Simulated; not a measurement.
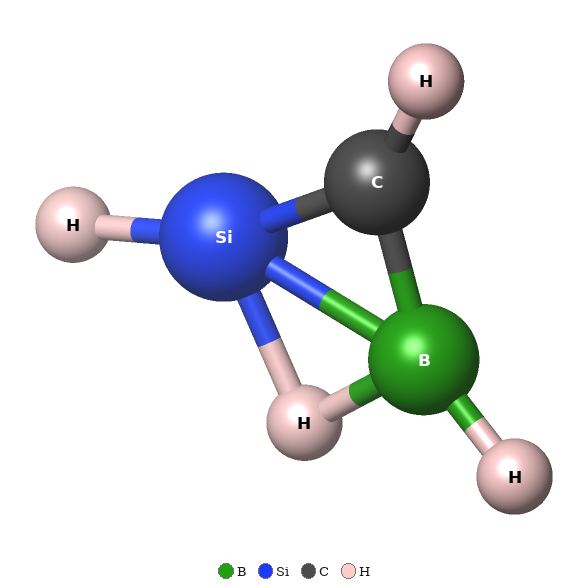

State: charge +1, singlet. The computed structure is the end point of a PBE0-D4/def2-TZVP optimisation. No frequency run is at hand to confirm it as a minimum. Method: RHF-CCSD(T), frozen core/def2-TZVPP.

Question: Give the T1 diagnostic at this level.

Answer: 0.013.

The CCSD(T)/def2-TZVPP run behind this (7 atoms in its input) needed 9 s on 2 threads of Arm Neoverse V2. The host was shared, and the program was a development build.
